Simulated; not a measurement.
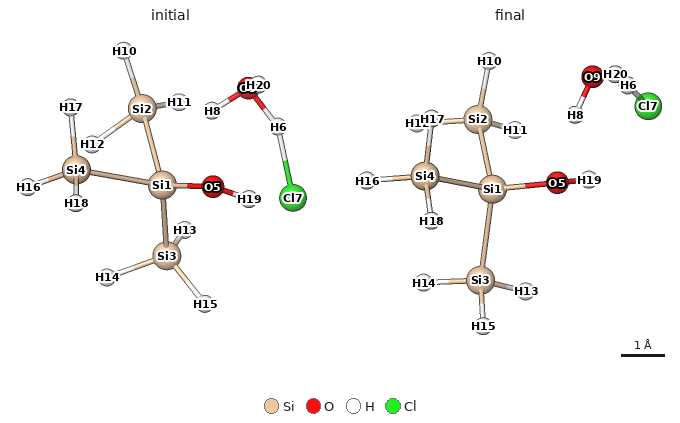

The structure of Si4H13O2Cl (started from a transition state, displaced along its imaginary mode) before (left) and after (right) a relaxation, at one scale.

A ball-and-stick model, seen at a tilt.

Method: RKS PBE0-D4/def2-TZVP.

Input file:
```yaml
crystal:
  periodic: [false, false, false]
  atoms:
    - {symbol: Si, position_ang: [-0.403648, -0.037694, -0.553378]}
    - {symbol: Si, position_ang: [1.129697, -0.858822, 1.178118]}
    - {symbol: Si, position_ang: [-2.192620, 0.149598, 0.948371]}
    - {symbol: Si, position_ang: [-0.175805, -1.976688, -1.833954]}
    - {symbol: O, position_ang: [-0.175150, 1.223953, -1.605618]}
    - {symbol: H, position_ang: [1.201037, 2.395675, 0.467489]}
    - {symbol: Cl, position_ang: [-0.442451, 2.926824, 0.776593]}
    - {symbol: H, position_ang: [1.392147, 0.837007, 0.256729]}
    - {symbol: O, position_ang: [2.033752, 1.623961, 0.196780]}
    - {symbol: H, position_ang: [2.459200, -1.427573, 0.801058]}
    - {symbol: H, position_ang: [1.253391, -0.124483, 2.481082]}
    - {symbol: H, position_ang: [0.134343, -1.928582, 1.265539]}
    - {symbol: H, position_ang: [-1.685349, 0.379086, 2.333461]}
    - {symbol: H, position_ang: [-2.878017, -1.178811, 0.933972]}
    - {symbol: H, position_ang: [-3.146982, 1.205322, 0.507627]}
    - {symbol: H, position_ang: [-0.804424, -3.116327, -1.117158]}
    - {symbol: H, position_ang: [1.276164, -2.275821, -2.022116]}
    - {symbol: H, position_ang: [-0.814091, -1.790456, -3.163532]}
    - {symbol: H, position_ang: [-0.402314, 2.059407, -1.146906]}
    - {symbol: H, position_ang: [2.241120, 1.914624, -0.703756]}
basis:
  gaussian: {orbitals: def2-TZVP}
hamiltonian: {xc: pbe0, dispersion: d4}
relax: {f_tol: 0.005, max_steps: 200}
```

Launched with:
```bash
dft run in.yaml --threads 4 --pin off --events-out ev --progress --plain --max-ram 46080MiB --backend cuda --devices 0, --max-vram 37GiB
```

Summarise the run.

Cl7 moves most after the best rigid fit: 2.21 Å. By element the largest moves are Cl 2.21 Å, H 1.70 Å, O 1.42 Å, Si 0.85 Å. Near-neighbour distances that change, for instance: Si3–Cl7 3.287 → 5.637 Å, Si2–H8 1.948 → 3.970 Å, Si1–Cl7 3.249 → 4.223 Å, Si1–H8 2.156 → 3.044 Å. Bonds break: H6–O9 (1.17 → 1.64 Å). Bond angles that change, for instance: Si1–Si2–H12 82.1° → 107.3°, Si2–Si1–O5 128.0° → 111.8°, Si2–Si1–Si3 93.0° → 108.8°. Among other motions, groups turn about Si1–Si3 by about 50°, Si1–O5 by about 30°, Si1–Si4 by about 20°. After 77 accepted moves (81 points after the start) the energy has fallen by 32.6 kcal/mol. The largest force component goes from 2.7 to 0.0025 eV/Å. The line search rejected the trial steps at points 13, 35, 53, 73 of the run, counted from 0. The forces were under the threshold at step 77 (counted from 0), but the run went on from there.

Run time: the PBE0-D4/def2-TZVP run behind this (20 atoms in its input) took 1.7 min of wall time on one NVIDIA H100 GPU, with 4 threads of AMD EPYC 7R13. The host and GPU were shared, and the program was a development build.
